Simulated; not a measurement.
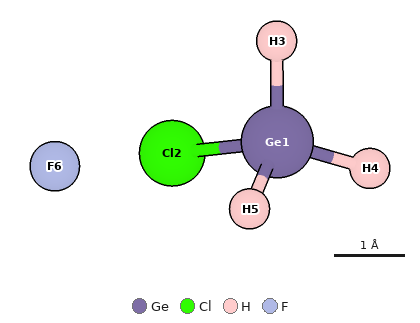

*The starting structure (ball-and-stick view, seen at a tilt; atoms are numbered from 1 in the order of the input). Sticks mark near contacts.*

Bond lengths as drawn: Cl–Ge 2.18 Å and Ge–H 1.53 Å.

**Molecular dynamics of GeH3ClF (part 1 of 3)**

System: GeH3ClF, multiplicity 2.
Method: UKS PBE0-D4/def2-SVP.

It belongs to a series of runs on one base structure; here: dynamics from the highest image of the converged band. Figures and captions count atoms from 1; the log counts them from 0 in places.

The input
```yaml
crystal:
  periodic: [false, false, false]
  atoms:
    - { symbol: Ge, position_ang: [0.050162, -0.000277, -0.054395] }
    - { symbol: Cl, position_ang: [-0.062212, -0.026654, 2.117614] }
    - { symbol: H, position_ang: [1.5387, 0.004448, -0.420235] }
    - { symbol: H, position_ang: [-0.661219, 1.27262, -0.528225] }
    - { symbol: H, position_ang: [-0.658043, -1.268617, -0.544665] }
    - { symbol: F, position_ang: [-0.20579, 0.018481, 4.621306] }
magnetization:
  spin_polarized: true
  initial_magnetization: 1
basis:
  gaussian: { orbitals: def2-SVP }
hamiltonian:
  xc: pbe0
  dispersion: d4
md:
  timestep: 0.5
  n_steps: 200
  ensemble: nve
  temperature: 300.0
  initial_velocities: maxwell_boltzmann
  seed: 6297
```

Hardware: 2 threads of Arm Neoverse V2, 24 GiB of memory available, shared host.

Launch command:
```bash
dft run input.yaml --threads 2 --pin off --max-ram 3072MiB --backend cpu --events-out ev --progress --plain --runs-dir out
```

The program's output
```
Engine: dft, aarch64-unknown-linux-gnu
Functional definition: PBE0
  parameter a = 0.25
  parameter kappa = 0.804
  parameter beta = 0.06672455060314922
  exchange = (1 - a)*pbe_x(kappa = kappa, mu = beta*pi^2/3) + a*exact_x
  correlation = pbe_c(beta = beta)
816 factors; integrals over basis functions are off by at most 3.6e-4 eV
mean field evaluation 1: about -71767.8803 eV, gradient 3.7e1 eV
mean field evaluation 2: about -71423.2652 eV, gradient 1.2e2 eV
mean field evaluation 4: about -71768.8349 eV, gradient 3.0e1 eV
mean field evaluation 8: about -71776.6866 eV, gradient 8.2e0 eV
mean field evaluation 16: about -71776.9628 eV, gradient 1.0e-1 eV
mean field evaluation 32: about -71777.1472 eV, gradient 1.2e-5 eV
mean field -71777.14719070 eV, -2637.7615069604 hartree, gradient 5.4e-7 eV, S^2 0.751617; 4 other end points of the search recorded, 0 dependent functions left out
the calculation of the forces begins
reference -71777.14721077 eV, -2637.7615076980 hartree; 31, 30 occupied and 48, 49 virtual orbitals, 816 factors
md step     0: t =     0.00 fs  T =   300.0 K  F+E_penalty+E_count = -71777.22023202 eV  E_kin = 0.155112 eV  conserved = -71777.06512002 eV  (182 SCF iters)
these checks for a lower state are left out or cut short: starts, cluster_reference, orbital_swaps, neighbouring_geometries, increment
816 factors; integrals over basis functions are off by at most 3.7e-4 eV
mean field evaluation 64: about -71777.1442 eV, gradient 1.9e-5 eV
mean field -71777.14423603 eV, -2637.7613983783 hartree, gradient 4.5e-7 eV, S^2 0.751618; 0 other end points of the search recorded, 0 dependent functions left out
the calculation of the forces begins
reference -71777.14425612 eV, -2637.7613991165 hartree; 31, 30 occupied and 48, 49 virtual orbitals, 816 factors
md step     1: t =     0.50 fs  T =   294.3 K  F+E_penalty+E_count = -71777.21724152 eV  E_kin = 0.152169 eV  conserved = -71777.06507242 eV  (97 SCF iters)
[... from here on the SCF iterations and repeated set-up lines of each step are left out, up to the last step ...]
md step     2: t =     1.00 fs  T =   277.6 K  F+E_penalty+E_count = -71777.20850375 eV  E_kin = 0.143526 eV  conserved = -71777.06497813 eV  (98 SCF iters)
md step     3: t =     1.50 fs  T =   252.6 K  F+E_penalty+E_count = -71777.19544430 eV  E_kin = 0.130587 eV  conserved = -71777.06485684 eV  (99 SCF iters)
md step     4: t =     2.00 fs  T =   222.8 K  F+E_penalty+E_count = -71777.17994007 eV  E_kin = 0.115212 eV  conserved = -71777.06472773 eV  (98 SCF iters)
md step     5: t =     2.50 fs  T =   192.3 K  F+E_penalty+E_count = -71777.16401340 eV  E_kin = 0.099406 eV  conserved = -71777.06460750 eV  (95 SCF iters)
md step     6: t =     3.00 fs  T =   164.5 K  F+E_penalty+E_count = -71777.14956434 eV  E_kin = 0.085056 eV  conserved = -71777.06450880 eV  (96 SCF iters)
md step     7: t =     3.50 fs  T =   142.6 K  F+E_penalty+E_count = -71777.13816233 eV  E_kin = 0.073722 eV  conserved = -71777.06444044 eV  (93 SCF iters)
md step     8: t =     4.00 fs  T =   128.6 K  F+E_penalty+E_count = -71777.13089926 eV  E_kin = 0.066492 eV  conserved = -71777.06440767 eV  (93 SCF iters)
md step     9: t =     4.50 fs  T =   123.6 K  F+E_penalty+E_count = -71777.12829981 eV  E_kin = 0.063887 eV  conserved = -71777.06441278 eV  (93 SCF iters)
md step    10: t =     5.00 fs  T =   127.3 K  F+E_penalty+E_count = -71777.13028246 eV  E_kin = 0.065827 eV  conserved = -71777.06445531 eV  (92 SCF iters)
md step    11: t =     5.50 fs  T =   138.5 K  F+E_penalty+E_count = -71777.13616792 eV  E_kin = 0.071636 eV  conserved = -71777.06453205 eV  (99 SCF iters)
md step    12: t =     6.00 fs  T =   154.9 K  F+E_penalty+E_count = -71777.14473577 eV  E_kin = 0.080099 eV  conserved = -71777.06463650 eV  (94 SCF iters)
md step    13: t =     6.50 fs  T =   173.2 K  F+E_penalty+E_count = -71777.15433515 eV  E_kin = 0.089577 eV  conserved = -71777.06475837 eV  (92 SCF iters)
md step    14: t =     7.00 fs  T =   189.9 K  F+E_penalty+E_count = -71777.16305637 eV  E_kin = 0.098173 eV  conserved = -71777.06488337 eV  (94 SCF iters)
md step    15: t =     7.50 fs  T =   201.1 K  F+E_penalty+E_count = -71777.16896561 eV  E_kin = 0.103973 eV  conserved = -71777.06499304 eV  (94 SCF iters)
md step    16: t =     8.00 fs  T =   203.7 K  F+E_penalty+E_count = -71777.17039737 eV  E_kin = 0.105330 eV  conserved = -71777.06506777 eV  (94 SCF iters)
md step    17: t =     8.50 fs  T =   195.7 K  F+E_penalty+E_count = -71777.16627090 eV  E_kin = 0.101183 eV  conserved = -71777.06508781 eV  (114 SCF iters)
md step    18: t =     9.00 fs  T =   176.7 K  F+E_penalty+E_count = -71777.15638555 eV  E_kin = 0.091345 eV  conserved = -71777.06504016 eV  (92 SCF iters)
md step    19: t =     9.50 fs  T =   148.3 K  F+E_penalty+E_count = -71777.14161033 eV  E_kin = 0.076687 eV  conserved = -71777.06492353 eV  (93 SCF iters)
md step    20: t =    10.00 fs  T =   114.4 K  F+E_penalty+E_count = -71777.12388462 eV  E_kin = 0.059132 eV  conserved = -71777.06475308 eV  (93 SCF iters)
md step    21: t =    10.50 fs  T =    80.1 K  F+E_penalty+E_count = -71777.10596456 eV  E_kin = 0.041404 eV  conserved = -71777.06456081 eV  (91 SCF iters)
md step    22: t =    11.00 fs  T =    51.3 K  F+E_penalty+E_count = -71777.09091512 eV  E_kin = 0.026525 eV  conserved = -71777.06438978 eV  (56 SCF iters)
md step    23: t =    11.50 fs  T =    33.2 K  F+E_penalty+E_count = -71777.08143991 eV  E_kin = 0.017157 eV  conserved = -71777.06428249 eV  (51 SCF iters)
md step    24: t =    12.00 fs  T =    28.9 K  F+E_penalty+E_count = -71777.07922723 eV  E_kin = 0.014960 eV  conserved = -71777.06426714 eV  (92 SCF iters)
md step    25: t =    12.50 fs  T =    39.0 K  F+E_penalty+E_count = -71777.08451831 eV  E_kin = 0.020171 eV  conserved = -71777.06434768 eV  (53 SCF iters)
md step    26: t =    13.00 fs  T =    61.0 K  F+E_penalty+E_count = -71777.09604688 eV  E_kin = 0.031545 eV  conserved = -71777.06450236 eV  (53 SCF iters)
md step    27: t =    13.50 fs  T =    90.3 K  F+E_penalty+E_count = -71777.11137106 eV  E_kin = 0.046679 eV  conserved = -71777.06469160 eV  (56 SCF iters)
md step    28: t =    14.00 fs  T =   121.1 K  F+E_penalty+E_count = -71777.12748089 eV  E_kin = 0.062610 eV  conserved = -71777.06487136 eV  (54 SCF iters)
md step    29: t =    14.50 fs  T =   147.9 K  F+E_penalty+E_count = -71777.14148238 eV  E_kin = 0.076477 eV  conserved = -71777.06500542 eV  (53 SCF iters)
md step    30: t =    15.00 fs  T =   166.5 K  F+E_penalty+E_count = -71777.15116616 eV  E_kin = 0.086093 eV  conserved = -71777.06507350 eV  (90 SCF iters)
md step    31: t =    15.50 fs  T =   174.6 K  F+E_penalty+E_count = -71777.15533950 eV  E_kin = 0.090267 eV  conserved = -71777.06507248 eV  (55 SCF iters)
md step    32: t =    16.00 fs  T =   171.9 K  F+E_penalty+E_count = -71777.15389689 eV  E_kin = 0.088885 eV  conserved = -71777.06501231 eV  (91 SCF iters)
md step    33: t =    16.50 fs  T =   160.1 K  F+E_penalty+E_count = -71777.14767976 eV  E_kin = 0.082769 eV  conserved = -71777.06491093 eV  (94 SCF iters)
md step    34: t =    17.00 fs  T =   142.0 K  F+E_penalty+E_count = -71777.13820710 eV  E_kin = 0.073418 eV  conserved = -71777.06478861 eV  (94 SCF iters)
md step    35: t =    17.50 fs  T =   121.3 K  F+E_penalty+E_count = -71777.12735978 eV  E_kin = 0.062696 eV  conserved = -71777.06466407 eV  (95 SCF iters)
md step    36: t =    18.00 fs  T =   101.6 K  F+E_penalty+E_count = -71777.11707999 eV  E_kin = 0.052527 eV  conserved = -71777.06455290 eV  (92 SCF iters)
md step    37: t =    18.50 fs  T =    86.4 K  F+E_penalty+E_count = -71777.10911859 eV  E_kin = 0.044652 eV  conserved = -71777.06446653 eV  (93 SCF iters)
md step    38: t =    19.00 fs  T =    78.2 K  F+E_penalty+E_count = -71777.10484533 eV  E_kin = 0.040433 eV  conserved = -71777.06441254 eV  (91 SCF iters)
md step    39: t =    19.50 fs  T =    78.8 K  F+E_penalty+E_count = -71777.10512044 eV  E_kin = 0.040725 eV  conserved = -71777.06439516 eV  (93 SCF iters)
md step    40: t =    20.00 fs  T =    88.6 K  F+E_penalty+E_count = -71777.11022185 eV  E_kin = 0.045806 eV  conserved = -71777.06441568 eV  (91 SCF iters)
md step    41: t =    20.50 fs  T =   107.1 K  F+E_penalty+E_count = -71777.11982208 eV  E_kin = 0.055349 eV  conserved = -71777.06447272 eV  (108 SCF iters)
md step    42: t =    21.00 fs  T =   132.4 K  F+E_penalty+E_count = -71777.13301223 eV  E_kin = 0.068450 eV  conserved = -71777.06456194 eV  (98 SCF iters)
md step    43: t =    21.50 fs  T =   161.9 K  F+E_penalty+E_count = -71777.14837595 eV  E_kin = 0.083700 eV  conserved = -71777.06467552 eV  (100 SCF iters)
md step    44: t =    22.00 fs  T =   192.1 K  F+E_penalty+E_count = -71777.16411973 eV  E_kin = 0.099318 eV  conserved = -71777.06480201 eV  (104 SCF iters)
md step    45: t =    22.50 fs  T =   219.2 K  F+E_penalty+E_count = -71777.17826411 eV  E_kin = 0.113339 eV  conserved = -71777.06492554 eV  (100 SCF iters)
md step    46: t =    23.00 fs  T =   239.6 K  F+E_penalty+E_count = -71777.18889790 eV  E_kin = 0.123871 eV  conserved = -71777.06502738 eV  (117 SCF iters)
md step    47: t =    23.50 fs  T =   250.3 K  F+E_penalty+E_count = -71777.19447812 eV  E_kin = 0.129391 eV  conserved = -71777.06508761 eV  (99 SCF iters)
md step    48: t =    24.00 fs  T =   249.6 K  F+E_penalty+E_count = -71777.19414102 eV  E_kin = 0.129052 eV  conserved = -71777.06508876 eV  (101 SCF iters)
md step    49: t =    24.50 fs  T =   237.8 K  F+E_penalty+E_count = -71777.18796279 eV  E_kin = 0.122941 eV  conserved = -71777.06502169 eV  (119 SCF iters)
md step    50: t =    25.00 fs  T =   217.0 K  F+E_penalty+E_count = -71777.17708687 eV  E_kin = 0.112196 eV  conserved = -71777.06489080 eV  (77 SCF iters)
md step    51: t =    25.50 fs  T =   191.3 K  F+E_penalty+E_count = -71777.16363863 eV  E_kin = 0.098922 eV  conserved = -71777.06471706 eV  (96 SCF iters)
md step    52: t =    26.00 fs  T =   166.0 K  F+E_penalty+E_count = -71777.15038533 eV  E_kin = 0.085849 eV  conserved = -71777.06453646 eV  (95 SCF iters)
md step    53: t =    26.50 fs  T =   146.6 K  F+E_penalty+E_count = -71777.14017345 eV  E_kin = 0.075782 eV  conserved = -71777.06439176 eV  (93 SCF iters)
md step    54: t =    27.00 fs  T =   137.2 K  F+E_penalty+E_count = -71777.13526935 eV  E_kin = 0.070949 eV  conserved = -71777.06431994 eV  (91 SCF iters)
md step    55: t =    27.50 fs  T =   140.1 K  F+E_penalty+E_count = -71777.13679343 eV  E_kin = 0.072454 eV  conserved = -71777.06433979 eV  (91 SCF iters)
md step    56: t =    28.00 fs  T =   154.7 K  F+E_penalty+E_count = -71777.14443371 eV  E_kin = 0.079988 eV  conserved = -71777.06444523 eV  (91 SCF iters)
md step    57: t =    28.50 fs  T =   177.8 K  F+E_penalty+E_count = -71777.15653799 eV  E_kin = 0.091930 eV  conserved = -71777.06460771 eV  (92 SCF iters)
md step    58: t =    29.00 fs  T =   204.6 K  F+E_penalty+E_count = -71777.17054944 eV  E_kin = 0.105763 eV  conserved = -71777.06478629 eV  (94 SCF iters)
md step    59: t =    29.50 fs  T =   229.6 K  F+E_penalty+E_count = -71777.18363459 eV  E_kin = 0.118694 eV  conserved = -71777.06494080 eV  (95 SCF iters)
md step    60: t =    30.00 fs  T =   248.1 K  F+E_penalty+E_count = -71777.19330703 eV  E_kin = 0.128265 eV  conserved = -71777.06504223 eV  (96 SCF iters)
md step    61: t =    30.50 fs  T =   256.9 K  F+E_penalty+E_count = -71777.19788643 eV  E_kin = 0.132808 eV  conserved = -71777.06507805 eV  (95 SCF iters)
md step    62: t =    31.00 fs  T =   254.6 K  F+E_penalty+E_count = -71777.19671291 eV  E_kin = 0.131662 eV  conserved = -71777.06505046 eV  (98 SCF iters)
md step    63: t =    31.50 fs  T =   242.1 K  F+E_penalty+E_count = -71777.19012768 eV  E_kin = 0.125155 eV  conserved = -71777.06497252 eV  (97 SCF iters)
md step    64: t =    32.00 fs  T =   221.3 K  F+E_penalty+E_count = -71777.17928133 eV  E_kin = 0.114418 eV  conserved = -71777.06486305 eV  (110 SCF iters)
md step    65: t =    32.50 fs  T =   195.6 K  F+E_penalty+E_count = -71777.16585032 eV  E_kin = 0.101110 eV  conserved = -71777.06474075 eV  (97 SCF iters)
md step    66: t =    33.00 fs  T =   168.5 K  F+E_penalty+E_count = -71777.15173675 eV  E_kin = 0.087114 eV  conserved = -71777.06462289 eV  (93 SCF iters)
md step    67: t =    33.50 fs  T =   143.6 K  F+E_penalty+E_count = -71777.13879383 eV  E_kin = 0.074271 eV  conserved = -71777.06452294 eV  (93 SCF iters)
md step    68: t =    34.00 fs  T =   124.1 K  F+E_penalty+E_count = -71777.12860553 eV  E_kin = 0.064155 eV  conserved = -71777.06445050 eV  (93 SCF iters)
md step    69: t =    34.50 fs  T =   112.0 K  F+E_penalty+E_count = -71777.12232570 eV  E_kin = 0.057914 eV  conserved = -71777.06441174 eV  (94 SCF iters)
md step    70: t =    35.00 fs  T =   108.6 K  F+E_penalty+E_count = -71777.12057416 eV  E_kin = 0.056164 eV  conserved = -71777.06440976 eV  (91 SCF iters)
md step    71: t =    35.50 fs  T =   114.0 K  F+E_penalty+E_count = -71777.12338411 eV  E_kin = 0.058939 eV  conserved = -71777.06444489 eV  (94 SCF iters)
md step    72: t =    36.00 fs  T =   127.0 K  F+E_penalty+E_count = -71777.13019705 eV  E_kin = 0.065682 eV  conserved = -71777.06451465 eV  (93 SCF iters)
md step    73: t =    36.50 fs  T =   145.6 K  F+E_penalty+E_count = -71777.13990562 eV  E_kin = 0.075292 eV  conserved = -71777.06461341 eV  (94 SCF iters)
md step    74: t =    37.00 fs  T =   166.8 K  F+E_penalty+E_count = -71777.15094937 eV  E_kin = 0.086217 eV  conserved = -71777.06473200 eV  (91 SCF iters)
md step    75: t =    37.50 fs  T =   186.9 K  F+E_penalty+E_count = -71777.16146971 eV  E_kin = 0.096613 eV  conserved = -71777.06485710 eV  (93 SCF iters)
md step    76: t =    38.00 fs  T =   202.2 K  F+E_penalty+E_count = -71777.16952853 eV  E_kin = 0.104557 eV  conserved = -71777.06497113 eV  (94 SCF iters)
md step    77: t =    38.50 fs  T =   209.5 K  F+E_penalty+E_count = -71777.17338669 eV  E_kin = 0.108332 eV  conserved = -71777.06505504 eV  (93 SCF iters)
md step    78: t =    39.00 fs  T =   206.4 K  F+E_penalty+E_count = -71777.17181345 eV  E_kin = 0.106725 eV  conserved = -71777.06508881 eV  (93 SCF iters)
md step    79: t =    39.50 fs  T =   192.1 K  F+E_penalty+E_count = -71777.16438711 eV  E_kin = 0.099329 eV  conserved = -71777.06505810 eV  (91 SCF iters)
md step    80: t =    40.00 fs  T =   167.8 K  F+E_penalty+E_count = -71777.15170751 eV  E_kin = 0.086749 eV  conserved = -71777.06495899 eV  (90 SCF iters)
md step    81: t =    40.50 fs  T =   136.6 K  F+E_penalty+E_count = -71777.13543932 eV  E_kin = 0.070636 eV  conserved = -71777.06480283 eV  (97 SCF iters)
md step    82: t =    41.00 fs  T =   103.5 K  F+E_penalty+E_count = -71777.11811649 eV  E_kin = 0.053499 eV  conserved = -71777.06461778 eV  (55 SCF iters)
md step    83: t =    41.50 fs  T =    74.0 K  F+E_penalty+E_count = -71777.10269360 eV  E_kin = 0.038249 eV  conserved = -71777.06444415 eV  (55 SCF iters)
md step    84: t =    42.00 fs  T =    53.4 K  F+E_penalty+E_count = -71777.09191762 eV  E_kin = 0.027594 eV  conserved = -71777.06432404 eV  (54 SCF iters)
md step    85: t =    42.50 fs  T =    45.2 K  F+E_penalty+E_count = -71777.08767934 eV  E_kin = 0.023391 eV  conserved = -71777.06428812 eV  (88 SCF iters)
md step    86: t =    43.00 fs  T =    50.7 K  F+E_penalty+E_count = -71777.09054380 eV  E_kin = 0.026199 eV  conserved = -71777.06434500 eV  (109 SCF iters)
md step    87: t =    43.50 fs  T =    68.0 K  F+E_penalty+E_count = -71777.09961787 eV  E_kin = 0.035140 eV  conserved = -71777.06447835 eV  (53 SCF iters)
md step    88: t =    44.00 fs  T =    93.1 K  F+E_penalty+E_count = -71777.11279952 eV  E_kin = 0.048147 eV  conserved = -71777.06465281 eV  (92 SCF iters)
md step    89: t =    44.50 fs  T =   120.9 K  F+E_penalty+E_count = -71777.12731952 eV  E_kin = 0.062493 eV  conserved = -71777.06482614 eV  (90 SCF iters)
```

The PBE0-D4/def2-SVP dynamics run behind this (6 atoms in its input) needed 15 min (wall time) on 2 threads of Arm Neoverse V2. The machine was shared, and the program was a development build.
